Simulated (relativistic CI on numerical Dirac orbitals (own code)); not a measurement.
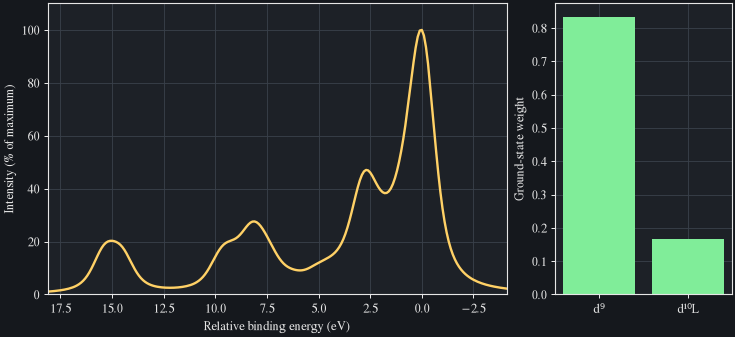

3p photoemission of nominal Cu²⁺ (d⁹) with Δ = 4.6, U_dd = 6.6, U_pd = 8.3, 10Dq = 0.85 (ligand 0.4), V(eg) = 2.75, V(t2g) = −1.21 eV, final-state hopping scaled by 0.9. Charge-transfer multiplet model of a cubic metal–ligand cluster, up to 1 ligand hole (L), atomic integrals computed for Dirac–Coulomb–Breit ions and scaled by 0.8, 20 K, Voigt broadening (Lorentzian 0.9 eV, Gaussian 0.8 eV). Energies are counted from the highest peak in the lower part of the range.

What does the figure show?

Answer. The main maxima lie at 0.0 eV (100), 2.7 eV (47), 8.1 eV (28) and 15.0 eV (20), heights in % of the largest. The ground state is 83 % d⁹ and 17 % d¹⁰L, with 9.17 d electrons and S = 0.50.
